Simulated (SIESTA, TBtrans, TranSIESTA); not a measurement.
# 11 atomic layers of AlAs(001), As-terminated, between Au(100) leads (relaxed at zero bias, lead layers held): electron transport, part 4 of 4

A study of how the conductance of 11 atomic layers of AlAs(001), As-terminated, between Au(100) leads (relaxed at zero bias, lead layers held) changes with the level of theory. The current runs along the third cell vector; the first and last atoms are layers of the leads.

SIESTA 5.4.2, TranSIESTA 5.4.2 and TBtrans 5.4.2; PBE, numerical atomic orbitals (DZP), PseudoDojo norm-conserving files converted to PSML; other levels are named step by step (the session's first sound run).

So far, conductance (G₀): step 5 (transmission at zero bias) 0.00716; step 7 (case periodic cell) 0.00721; step 9 (case basis SZP, periodic cell) 0.00630; step 11 (LDA PseudoDojo norm-conserving, case functional LDA, periodic …) 0.00984.

**13. Transmission at zero bias**

This step: PBE, numerical atomic orbitals (DZP), PseudoDojo norm-conserving files converted to PSML; Hamiltonian of the periodic cell between leads' self-energies (TBtrans 5.4.2).

Contents of TBT.fdf:

```
TS.Voltage 0 eV
TBT.HS DEV.TSHS
%block TBT.k
  24 0 0 0.0
  0 24 0 0.0
  0 0 1 0.0
%endblock TBT.k
%block TBT.Contour.line
  from -0.62 eV to 0.62 eV
  delta 0.04 eV
  method mid-rule
%endblock TBT.Contour.line
TBT.T.Bulk true
TBT.DOS.Gf true
TBT.T.Eig 0
TBT.Elecs.Eta 0.0001 eV
%include DEV.fdf
```

On the command line:

```bash
$ OMP_NUM_THREADS=1 mpirun -n 4 tbtrans TBT.fdf > dense.tbt0.out
```

The log of the run:

```text
[set-up: chosen lines alone; mixer, timer, moment and ruler lines and repeats of a warning are left out throughout]
                           *  WELCOME TO TBtrans  *
reinit: Reading from file TBT.fdf
reinit: System Label: DEV
tbt: Number of transport k-points = 290
tbt: Electronic temperature (reference)             =  300.0000 K
tbt: No applied bias
tbt:           >> Electrodes <<
tbt: >> Left
tbt:   Chemical shift                               =    0.000000 eV
tbt:   Electronic temperature                       =  300.000000 K
[...]
tbt:   Electronic temperature                       =  300.000000 K
tbt:   Electrode self-energy imaginary Eta          =  0.1000E-03 eV
ts:              >> TBtrans contour <<
 Left principal cell is perfect!
 Right principal cell is perfect!
Region (21): [A]-device
  [ 9 -- 29 ]
  [ 1 -- 8 ]
  [ 9 -- 14 ]
  [ 30 -- 37 ]
  [ 24 -- 29 ]
Region (5): [TRI] device region
tbt: [memory] sum of electrode and sparse: 11.755 MB
tbt: Estimated file size of DEV.TBT.nc: 22.993 MB
[...]
Currents (ensure entire Fermi function window):
Left -> Right, V [V] / I [A]:  0.00000     V /  0.00000     A
Left -> Right, V [V] / P [W]:  0.00000     V /  0.00000     W
```

The job ended after 13 min (4 MPI ranks of Arm Neoverse V2, shared host; peak memory 0.23 GiB).

One spin. Transmission against energy, zero at the Fermi level:

| energy (eV) | transmission |
| --- | --- |
| -0.600 | 0.0141 |
| -0.520 | 0.0102 |
| -0.440 | 0.0100 |
| -0.400 | 0.0141 |
| -0.360 | 0.0230 |
| -0.320 | 0.0155 |
| -0.240 | 0.0116 |
| -0.200 | 0.0144 |
| -0.160 | 0.0110 |
| -0.120 | 0.00825 |
| -0.040 | 0.00757 |
| 0.000 | 0.00760 |
| 0.040 | 0.00778 |
| 0.120 | 0.00787 |
| 0.160 | 0.00730 |
| 0.240 | 0.00844 |
| 0.320 | 0.0107 |
| 0.400 | 0.0128 |
| 0.440 | 0.0136 |
| 0.520 | 0.0117 |
| 0.600 | 0.0142 |

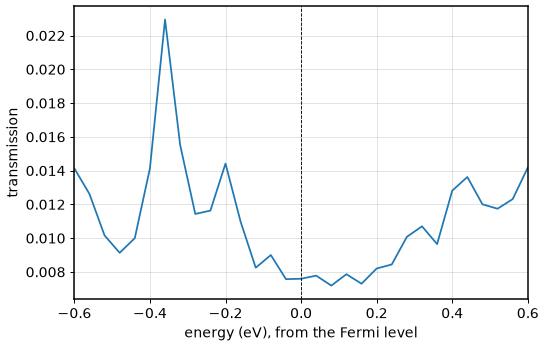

Transmission, plotted against energy.

The conductance is 0.00774 G0, 8.1 % over that of the case PBE, DZP. Per area that is a resistance of 0.290 Ω µm².

**14. The ladder of levels**

This step: transmission of one junction over levels of basis, functional and code, with cost (SIESTA post-processed).

The levels are set side by side. They share one geometry, unless a row names other leads, so they differ by the settings that each row names.

Times from shared hosts. Ladder, by row:

| level | program | T at E_F, sum over listed spins | conductance (G0) | r.m.s. of T(E) from the first row | core-minutes, all zero-bias steps |
| --- | --- | --- | --- | --- | --- |
| PBE, DZP | TBtrans | 0.006541 | 0.007161 | 0 | 44.84 |
| periodic cell | TBtrans | 0.006732 | 0.007213 | 0.002779 | 37.65 |
| basis SZP, periodic cell | TBtrans | 0.005709 | 0.006301 | 0.003936 | 15.28 |
| functional LDA, periodic cell | TBtrans | 0.009089 | 0.00984 | 0.005727 | 36.82 |
| periodic cell, transverse k mesh 24×24 | TBtrans | 0.007598 | 0.007739 | 0.005334 | 75.23 |

1e-10 stands for smaller values and for energies where a level's lead has no channel. Transmission against energy, zero at the Fermi level:

| energy (eV) | PBE, DZP | periodic cell | basis SZP, periodic cell | functional LDA, periodic cell | periodic cell, transverse k mesh … |
| --- | --- | --- | --- | --- | --- |
| -0.600 | 0.00925 | 0.0100 | 0.00846 | 0.0122 | 0.0141 |
| -0.400 | 0.0258 | 0.0232 | 0.0337 | 0.0224 | 0.0141 |
| -0.320 | 0.0340 | 0.0241 | 0.0229 | 0.0211 | 0.0155 |
| -0.240 | 0.0262 | 0.0249 | 0.0347 | 0.0223 | 0.0116 |
| -0.200 | 0.0202 | 0.0282 | 0.0119 | 0.0370 | 0.0144 |
| -0.080 | 0.0101 | 0.00803 | 0.00887 | 0.00884 | 0.00900 |
| 0.000 | 0.00654 | 0.00673 | 0.00571 | 0.00909 | 0.00760 |
| 0.200 | 0.00884 | 0.00786 | 0.00740 | 0.0100 | 0.00820 |
| 0.320 | 0.0137 | 0.0142 | 0.0112 | 0.0187 | 0.0107 |
| 0.400 | 0.0107 | 0.0102 | 0.00828 | 0.0141 | 0.0128 |
| 0.600 | 0.0157 | 0.0140 | 0.0109 | 0.0213 | 0.0142 |

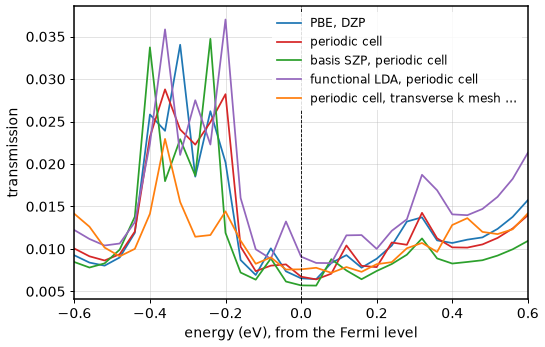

Transmission against energy.

**15. Summary of results**

```
conductance, PBE, DZP                                                                : 0.00716 G₀
conductance, periodic cell                                                           : 0.00721 G₀
conductance, basis SZP, periodic cell                                                : 0.00630 G₀
conductance, functional LDA, periodic cell                                           : 0.00984 G₀
conductance, periodic cell, transverse k mesh 24×24                                  : 0.00774 G₀
largest force component left on a free atom in the relaxation shown, at its settings : 0.0650 eV/Å
```

The conductance is 0.00716 G0 by PBE, DZP and spans 0.00630 (basis SZP, periodic cell) to 0.00984 G0 (functional LDA, periodic cell) over the 5 levels of the ladder counted here; side tests aren't counted. So the choice matters moderately. In the case PBE, DZP the junction passes 0.37 % of what the lead's channels allow, which is tunnelling. Among rungs that give a conductance the cost spans 15 to 75 core-minutes on shared hosts, where costs within about 30 % count as alike and the number of cycles enters too; among the ladder's rungs the cheapest within 10 % of the conductance by PBE, DZP is periodic cell or PBE, DZP, a match at the Fermi level that need not hold over the whole curve. In the case functional LDA, periodic cell T(E) doesn't run one way near the Fermi level; it lies from 0.0083 to 0.013 within 0.08 eV. T(E) is not on one transverse mesh throughout (12×12 and 24×24), so differences between cases hold the meshes' errors too. TranSIESTA warns that the electrodes have fewer than the 20 k-points along the current that it recommends. The first level has open boundaries; rungs on a periodic cell are best compared with each other, since against an open run the change of boundary enters too. The barrier is strained to the lead's lattice, with one termination and registry; semilocal functionals give it too small a gap. Spin-orbit coupling is left out. Of the session's 17 records, 4 are not shown: repeated electrode runs and relaxations, cycles of the same form as earlier ones, some side tests of settings, or summaries that rest on unsound runs.

[Logs are printed without paths, hosts, clocks, repeated set-up lines and the standing remarks that a program may print on its own settings, such as how far it seeks lower states.]

[Hosts, paths, dates, database ids (printed as entryN), source tags and the programs' standing remarks are cut or masked in the printed files.]

[The hand estimate by Mott's formula is printed only where it lies within 25 % of the full integral.]
